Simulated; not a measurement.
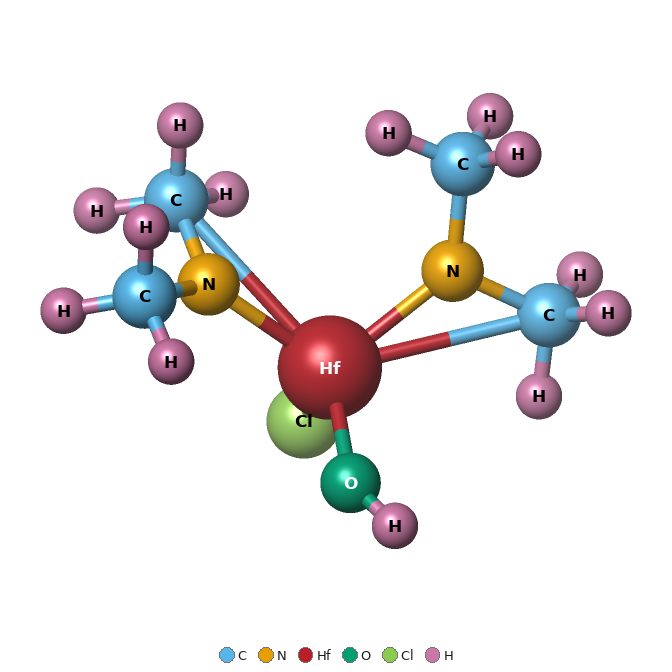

Charge 0, singlet. Computed geometry: PBE0-D4/def2-TZVP optimisation. No frequency run is at hand to confirm it as a minimum. Program: an electronic-structure code.

Tabulate HOMO–LUMO gap (eV), HOMO energy (eV), dipole (D) at these levels: B3LYP-D4/def2-TZVPP; PBE-D4/def2-TZVPP; r2SCAN-D4/def2-TZVPP; ωB97M-V/def2-TZVPP.

```csv
level,HOMO–LUMO gap (eV),HOMO energy (eV),dipole (D)
B3LYP-D4/def2-TZVPP,6.01,−6.20,3.21
PBE-D4/def2-TZVPP,4.40,−5.15,3.21
r2SCAN-D4/def2-TZVPP,4.87,−5.37,3.28
ωB97M-V/def2-TZVPP,9.92,−8.67,3.14
```

Cost: 4 timed runs behind this (inputs of 22 atoms) took 3 to 6 s of wall time each, on one NVIDIA H100 GPU, with 4 threads of AMD EPYC 7R13. The hosts and some GPUs were shared with other jobs. The program was a development build.
